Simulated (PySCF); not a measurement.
# Single-point calculation of SiH3

SiH3, multiplicity 2, computed with B3LYP/6-31G*, UKS (PySCF 2.14.0).

The geometry was optimised with PBE0-D4/def2-TZVP.

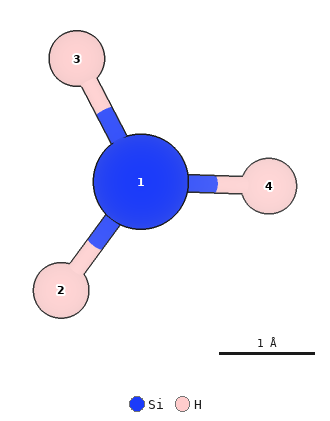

Fig. 1: The input geometry (ball-and-stick view, seen on its broad side; atoms are numbered from 1 in the order of the input). Bond lengths as drawn: H–Si 1.49 Å.

## Key numbers

| quantity | value |
| --- | --- |
| outcome | converged |
| total energy | −291.230521 hartree |
| basis functions | 24 |
| ⟨S²⟩ | 0.751 |
| dipole moment | 0.02 D |
| hardware | 1 thread of Arm Neoverse V2, 112 GiB of memory available, shared host |
| wall time | 3 s |
| peak memory | 0.2 GiB |

## Input file (input.py)
```python
from pyscf import gto, dft

molecule = gto.Mole()
molecule.atom = [
    ('Si', (-0.163791, -1.336842, -0.942384)),
    ('H', (-1.648890, -1.377972, -0.974191)),
    ('H', (0.381032, -0.648633, -2.141445)),
    ('H', (0.409088, -2.700376, -0.798093)),
]
molecule.basis = '6-31g*'
molecule.spin = 1
molecule.max_memory = 1860
molecule.verbose = 3
molecule.charge = 0
molecule.build()

mf = dft.UKS(molecule)
mf.xc = 'b3lyp'
mf.conv_tol = 1e-10
mf.grids.level = 5
mf.kernel()
if not mf.converged:
    mf = mf.newton().run(mf.mo_coeff, mf.mo_occ)

energy = mf.e_tot
print('E = %.10f Eh' % energy)
```

Command:
```bash
OMP_NUM_THREADS=1 python input.py
```

## The program's output
```
WARN: HOMO -0.171425680378247 >= LUMO -0.171425680378248

converged SCF energy = -291.2305209485  <S^2> = 0.7513937  2S+1 = 2.0013932
E = -291.2305209485 Eh
```
